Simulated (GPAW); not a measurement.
# Charge redistribution in PbF₂

PbF₂ in the cubic space group Fm3̄m, with a = 5.961 Å. The map shows the electron density less that of free, spherical, neutral atoms set at the same places, in a plane through a Pb atom and its nearest F neighbour. It comes from a density by PBE in GPAW (a 550 eV cutoff and 6 × 6 × 6 k-points). The cell and the atoms were relaxed with PBE first. Green marks more electrons than in the free atoms, pink fewer; grey discs hide the 0.65 Å about each nucleus in or near the plane.

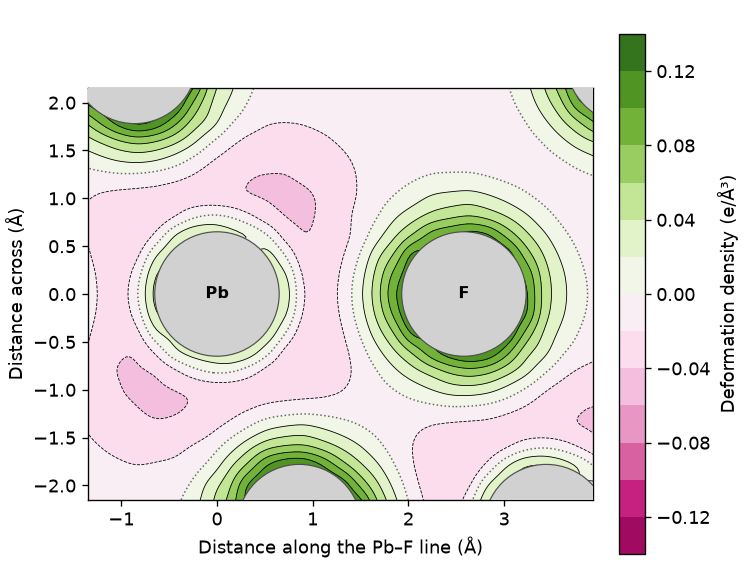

Pb and F are 2.58 Å apart. Halfway between them the deformation density is −0.018 e/Å³. Counted over the region closer to an atom than to any other, the charges are F −0.19 e and Pb +0.37 e (positive where electrons were lost). In the whole cell, more than half an ångström from the nuclei, the deformation density runs from −0.045 to 0.153 e/Å³.

Unless a measurement is named, the values are calculated.

Run time: 6.3 s on 4 MPI ranks of Arm Neoverse V2, shared host (GPAW, SCF and density, PBE, PbF2, 3 atoms, k-mesh 6×6×6, cutoff 550 eV).
